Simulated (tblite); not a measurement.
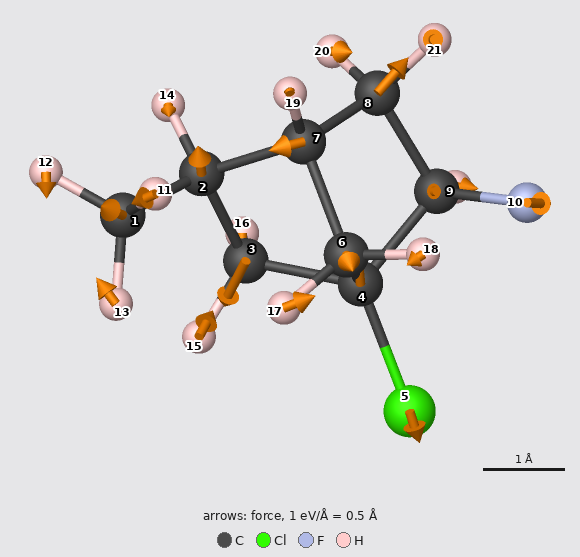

Starting geometry of C8H12ClF with the computed forces as orange arrows. A ball-and-stick model, seen at a tilt.

The calculation used GFN2-xTB geometry optimisation, gas phase (tblite 0.8.0). 

Question: Is this structure relaxed? If not, where do the atoms go?

Answer: It isn't relaxed: the largest force vector, on a C atom, is 1.90 eV/Å. The final displacements have little in common with the starting forces (cosine between the two patterns 0.25). The energy falls by 82.8 kJ/mol in 92 geometry steps. The atom that moves furthest after the best rigid fit is an H atom (1.24 Å). By element the largest moves are H 1.24 Å, F 0.75 Å, C 0.25 Å, Cl 0.15 Å. Near-neighbour distances that change, for instance: C–Cl 1.720 → 1.770 Å, C–C 1.507 → 1.545 Å, C–C 1.496 → 1.535 Å, C–H 1.119 → 1.089 Å. Bond angles that change, for instance: F–C–H 113.9° → 105.8°, C–C–C 106.3° → 113.0°, H–C–H 114.6° → 108.4°. Among other motions, torsion angles change about C–C by about 55°, C–C by about 25°. The run took 3.6 s on 1 thread of Intel(R) Xeon(R) Processor @ 2.50GHz (shared host).
